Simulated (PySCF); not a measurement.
EPR calculation, with input and output: Si2H3OF

System: Si2H3OF, multiplicity 3.
Method: UKS BHandHLYP, IGLO-III on F O Si, pcH-1 on H, non-relativistic, mean-field spin-orbit, GIAO (PySCF 2.14.0).

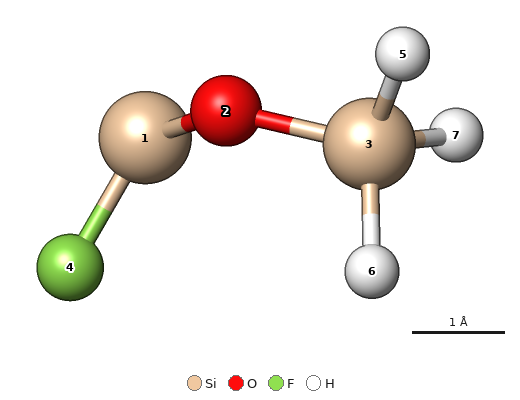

*The structure (ball-and-stick view, seen at a tilt; atoms are numbered from 1 in the order of the input).*

Bond lengths as drawn: F–Si 1.63 Å, H–Si 1.49 Å and O–Si 1.66 to 1.68 Å.

The input:
```
{"job": {"kind": "epr", "xc": "BHandHLYP"}, "charge": 0, "multiplicity": 3}
Si     1.945195    -0.295395     0.714943
O      0.289275    -0.353734     0.769506
Si    -0.941326    -0.176865    -0.361354
F      2.633476     1.175733     0.892812
H     -2.141541    -0.869958     0.178857
H     -1.227962     1.272956    -0.558451
H     -0.526489    -0.786791    -1.659071
```

The first line tells a small driver script what to run in PySCF; the rest is the geometry in Å.

Command:
```bash
OMP_NUM_THREADS=1 python <driver script> task.json out
```

Output:
```
UKS, coarse grid
  cycle   1  E = -755.75665391  |g| = 5.96e-01
  cycle   2  E = -755.66883346  |g| = 8.09e-01
  cycle   3  E = -755.88845990  |g| = 5.50e-02
  cycle   4  E = -755.88973761  |g| = 3.78e-02
  cycle   5  E = -755.89025442  |g| = 1.01e-02
  cycle   6  E = -755.89031949  |g| = 2.50e-03
  cycle   7  E = -755.89033174  |g| = 9.31e-04
  cycle   8  E = -755.89033381  |g| = 3.31e-04
UKS, final grid
  cycle   1  E = -755.89036277  |g| = 1.78e-04
  cycle   2  E = -755.89036282  |g| = 1.04e-04
  cycle   3  E = -755.89036284  |g| = 7.11e-05
  cycle   4  E = -755.89036284  |g| = 3.99e-05
  cycle   5  E = -755.89036285  |g| = 3.54e-06
E = -755.89036285 Eh   <S^2> = 2.0030 (exact 2.0000)
g shifts (ppm)      1          2          3
  rmc          -193       -193       -193
  gc             52         28         50
  oz_so       -3378      -1813       -502
  total       -3520      -1979       -644
hyperfine (MHz)  atom isotope    a_iso     a_fc   dipolar eigenvalues
    0  29Si    -983.60    -985.15    -86.31     10.04     76.27
    1   17O     -51.64     -51.62    -15.81      1.61     14.20
    2  29Si     -18.14     -18.16     -2.68      0.96      1.72
    3   19F     245.65     244.60   -142.50     23.76    118.74
    4    1H       1.42       1.42     -1.14     -1.00      2.13
    5    1H       2.27       2.27     -1.24     -1.08      2.32
    6    1H      -1.87      -1.87     -1.97     -1.35      3.32
zero-field splitting (cm-1)  D = -0.1900  E = -0.0136  (spin-spin -0.2736, spin-orbit 0.0841)
```

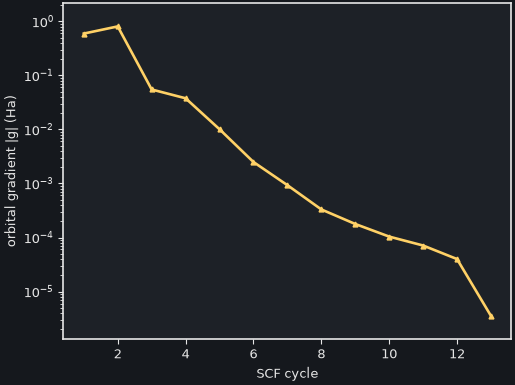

*Convergence of the self-consistent field: orbital gradient |g| against the SCF cycle.*

All cycles printed in the log are drawn one after another.

Key numbers:

```json
{"quantity": "outcome", "value": "converged"}
{"quantity": "total energy", "value": "−755.890363 hartree"}
{"quantity": "⟨S²⟩", "value": "2.003"}
{"quantity": "isotropic g", "value": "2.0003"}
{"quantity": "hardware", "value": "1 CPU thread, shared host"}
{"quantity": "wall time", "value": "47 s"}
{"quantity": "peak memory", "value": "0.57 GiB"}
```

Hardware: one thread of Arm Neoverse N1. The machine was shared with other jobs.
